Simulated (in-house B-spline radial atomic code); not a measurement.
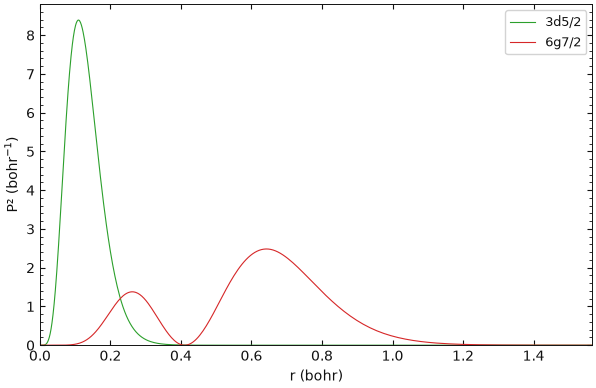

The U⁷¹⁺ ion in the configuration [Ar] 3d2 6g1 (open shells shared over both j by 2j + 1). Method: Dirac-Hartree-Fock, average of configuration, Fermi nucleus, basis-set limit; computed with an in-house B-spline radial code.

The plot shows the radial probability densities P² (large components) of 6g7/2 and 3d5/2.

Q: Read the plot.

Answer: 3d5/2: outer maximum at 0.109 bohr, ⟨r⟩ = 0.129 bohr, 0 nodes, eigenvalue −8762 eV; 6g7/2: outer maximum at 0.641 bohr, ⟨r⟩ = 0.603 bohr, 1 node, eigenvalue −1976 eV.

Timing: the run behind this took 0.62 s of wall time on one thread (processor not recorded).
